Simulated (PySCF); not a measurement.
**C$_{3}$H$_{9}$AlS$_{3}$ (SMILES C[S][Al]([S]C)[S]C): density, localisation and related maps**

Input

```
{"job": {"kind": "nmr", "xc": "PBE0", "basis": {"default": "pcSseg-1", "Al": "pcSseg-2"}}, "charge": 0, "multiplicity": 1}
Al     0.006403    -0.002780     0.003632
S      1.359764     0.987285    -1.384231
C      2.080579    -0.436658    -2.282773
H      1.710436    -1.403206    -1.914337
H      3.171522    -0.406574    -2.164164
H      1.827402    -0.344588    -3.347150
S     -1.219931     1.181427     1.355644
C     -0.711439     2.890755     0.944218
H     -0.241970     3.341507     1.828551
H     -1.608999     3.463730     0.676974
H     -0.003071     2.933235     0.105518
S     -0.131264    -2.175780     0.040640
C     -1.377999    -2.460049     1.351855
H     -0.914204    -3.049738     2.153446
H     -2.213558    -3.026841     0.920548
H     -1.768032    -1.525676     1.778058
```

Run with:

```sh
OMP_NUM_THREADS=1 python probes_run.py task.json out
```

Geometry: PBE0-D3(BJ)/def2-SVP.

Computed with PBE0/pcSseg-1 Al:pcSseg-2, SCF density, gas phase, non-relativistic in PySCF.

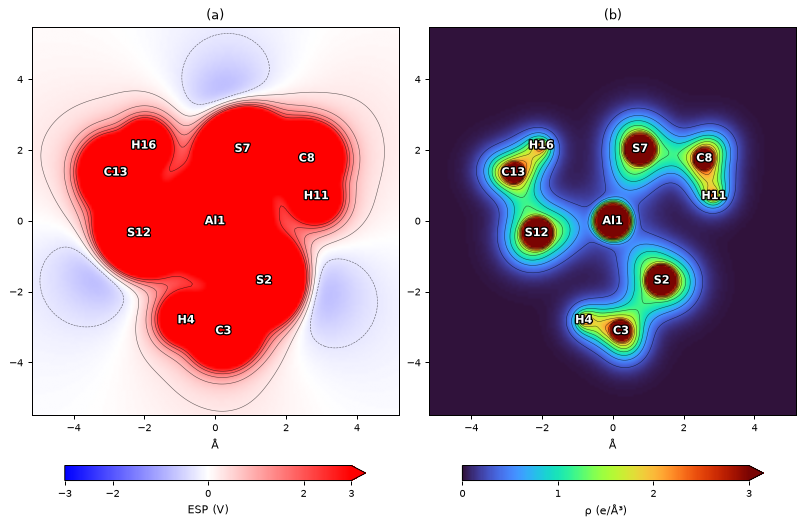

Figure 1. (a) electrostatic potential; (b) electron density on the plane of atoms Al1, S12 and C13.

Question: Interpret the plot.

Answer: The plane passes through Al, S, C and H nuclei. C–S (1.83 Å): ρ at the midpoint is about 1.2 e/Å³. Al–S (2.18 Å): the density is about 0.73 e/Å³ at the midpoint. C–H (1.10 Å): ρ is about 2 e/Å³ halfway. In this plane, outside the dense part of the molecule, the potential is most negative (−0.7 V) near S2, S7 and S12.

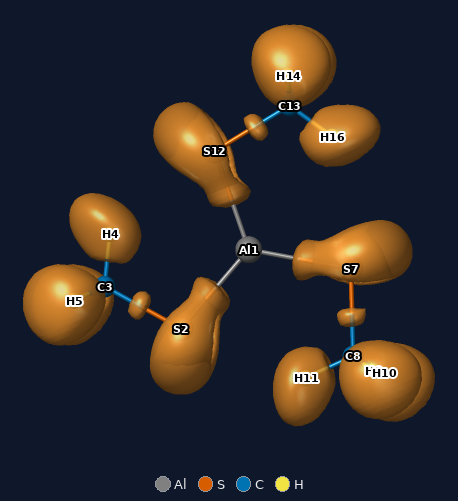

Figure 2. Isosurface of the ELF at 0.85 (orange), seen across its widest extent. Only the valence region is drawn (cores and ρ < 0.01 e/Å³ removed).

Question: Describe the localisation domains.

Answer: At this value the surface marks out three regions between bonded C–S atoms (shared pairs), nine regions around hydrogen nuclei and three regions on S in which the atom's valence shell and bonds are merged. Profiles from the grid: C–S (1.83 Å): the ELF peaks at about 0.90 between the atoms, as expected for localised, covalent bonding. Al–S (2.18 Å): the ELF peaks at about 0.90 in the valence shell of S, 1.0 Å from its nucleus, and is about 0.90 at the midpoint.

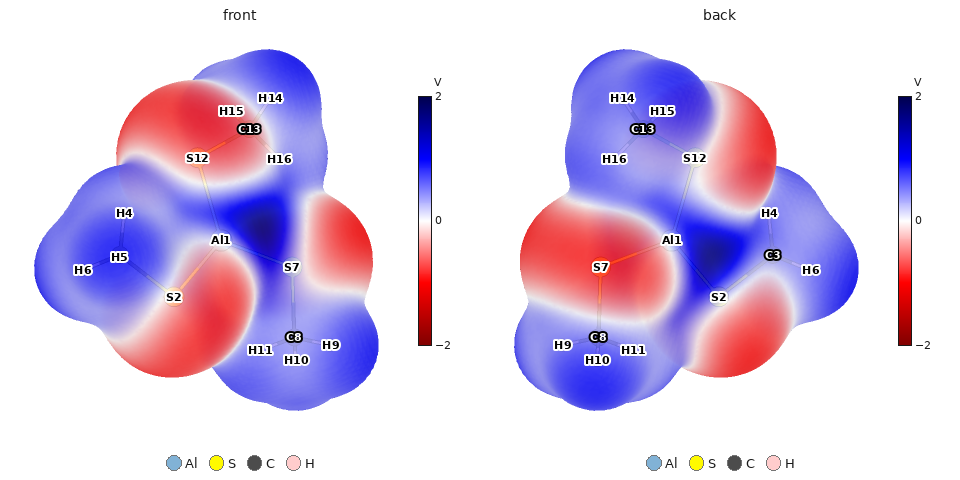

Figure 3. The molecular electrostatic potential painted on the density surface at 0.002 e/bohr³, seen from the front and from behind; the colour scale runs from red (negative) to blue (positive).

Question: Where is the surface potential most negative and most positive?

Answer: The most negative region (about −0.9 V) lies over S2, S7 and S12, the most positive (about +1.6 V) over Al1.

The PBE0/pcSseg-1 Al:pcSseg-2 NMR shielding run behind this (16 atoms in its input) took 43 s of wall time on one thread of Arm Neoverse V1, with a peak memory of 1.1 GiB. The host was shared with other jobs.
